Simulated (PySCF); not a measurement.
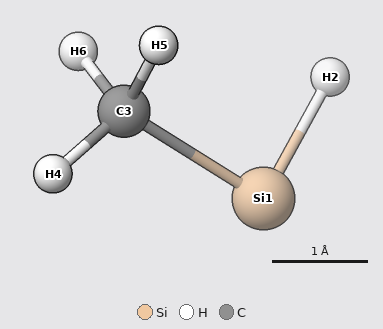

The structure as given in the input (ball-and-stick view, seen at a tilt; atoms are numbered from 1 in the order of the input).

**Two runs on CH$_{4}$Si**

System: CH$_{4}$Si.
Method of run 1: RKS PBE0-D4/def2-TZVPP, density fitting (PySCF 2.14.0).

The geometry comes from this level: PBE0-D4/def2-TZVP. Text and figures count atoms from 1; the logs count them from 0 in places.

The input, run 1:
```python
import json, numpy as np
from pyscf import gto, scf, dft, mp, cc
EV, BOHR = 27.211386245988, 0.529177210903
mol = gto.M(atom="""
Si -1.368887 0.569614 -0.254911
H -1.616562 0.359284 1.241314
C 0.103117 1.729717 0.011008
H 0.556701 2.084001 -0.915370
H -0.218856 2.595558 0.604273
H 0.868554 1.228231 0.616534
""", basis="def2-tzvpp", charge=0, spin=0, max_memory=8670, verbose=0)
def mean_field(mol, dm=None):
    mf = dft.RKS(mol, xc="pbe0").density_fit()
    mf.conv_tol = 1e-9; mf.grids.level = 4
    mf.kernel(dm0=dm)
    if not mf.converged: mf = mf.newton().run(mf.mo_coeff, mf.mo_occ)
    assert mf.converged
    return mf
def d4(mol):
    from pyscf.dispersion.dftd4 import DFTD4Dispersion
    real = gto.M(atom=[(mol.atom_pure_symbol(i), mol.atom_coord(i)) for i in range(6)], unit='B', charge=mol.charge, spin=None, basis='def2-svp', verbose=0)
    r = DFTD4Dispersion(real, xc="pbe0", atm=True).get_dispersion(grad=True); return r["energy"], r["gradient"]
def energy_and_gradient(mol, dm=None):
    mf = mean_field(mol, dm); e, g = d4(mol)
    return mf, (mf.e_tot + e) * EV, (mf.nuc_grad_method().kernel()[:6] + g) * EV / BOHR
out = {}
mf = mean_field(mol); e = d4(mol)[0]
out.update(energy=(mf.e_tot + e) * EV, converged=True, dispersion=e * EV)
out['s2'] = mf.spin_square()[0]; out['nelec'] = mol.nelec
print(f"Total energy {out['energy']:.6f} eV, <S^2> {out['s2']:.4f}")
json.dump(out, open("out.json", "w"), default=float)
```

Launched with:
```bash
OMP_NUM_THREADS=4 python run.py
```

Hardware: 4 threads of Intel Xeon @ 2.50GHz, 180 GiB of memory available, shared host.

Output (run 1):
```
Total energy -8973.921068 eV, <S^2> 0.0000
```

The input of run 2 differs as follows (lines with − go, lines with + come):
```diff
-    mf = dft.RKS(mol, xc="pbe0").density_fit()
+    mf = dft.RKS(mol, xc="pbe").density_fit()
-    r = DFTD4Dispersion(real, xc="pbe0", atm=True).get_dispersion(grad=True); return r["energy"], r["gradient"]
+    r = DFTD4Dispersion(real, xc="pbe", atm=True).get_dispersion(grad=True); return r["energy"], r["gradient"]
```

What does this change do to the results?

The total energies belong to different models, so their difference says nothing on which is more stable or more accurate. The functional changes from PBE0 to PBE.

Output (run 2):
```
Total energy -8972.975054 eV, <S^2> 0.0000
```

The two runs side by side:

| quantity | run 1 | run 2 |
| --- | --- | --- |
| outcome | converged | converged |
| total energy (hartree) | −329.785517 | −329.750751 |
| basis functions | 129 | 129 |
| wall time (shared host) | 6.9 s | 8.6 s |
